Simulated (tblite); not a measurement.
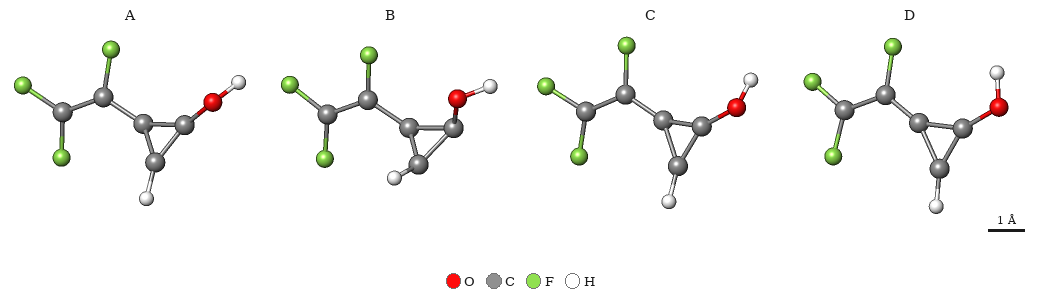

4 geometries from one relaxation of C5H2F3O (multiplicity 2), in shuffled order. The picture is a ball-and-stick view, seen at a tilt.

Theory: tblite, GFN2-xTB geometry optimisation, gas phase. 

Put them in the order of the run, from the start to the converged end.

B, A, C, D. They are steps 0, 11, 20, 78, at +2.114 eV, +0.812 eV, +0.246 eV relative to the last. After 78 geometry steps the energy has fallen by 2.114 eV. The largest move after the best rigid fit is that of an H atom, 1.18 Å. Largest moves by element: H 1.18 Å, O 0.64 Å, C 0.62 Å, F 0.55 Å. Near-neighbour distances that change, for instance: C–C 1.327 → 1.463 Å, C–C 1.422 → 1.337 Å, C–O 1.355 → 1.301 Å, C–C 1.402 → 1.357 Å. Among the angles between lasting bonds that change: O–C–C 115.8° → 149.5°, O–C–C 117.0° → 146.7°, C–C–C 130.4° → 153.9°.

The GFN2-xTB geometry optimisation behind this (11 atoms in its input) took 0.4 s of wall time on one thread of Arm Neoverse V1, with a peak memory of 0.18 GiB. The host was shared, so the time is rough.
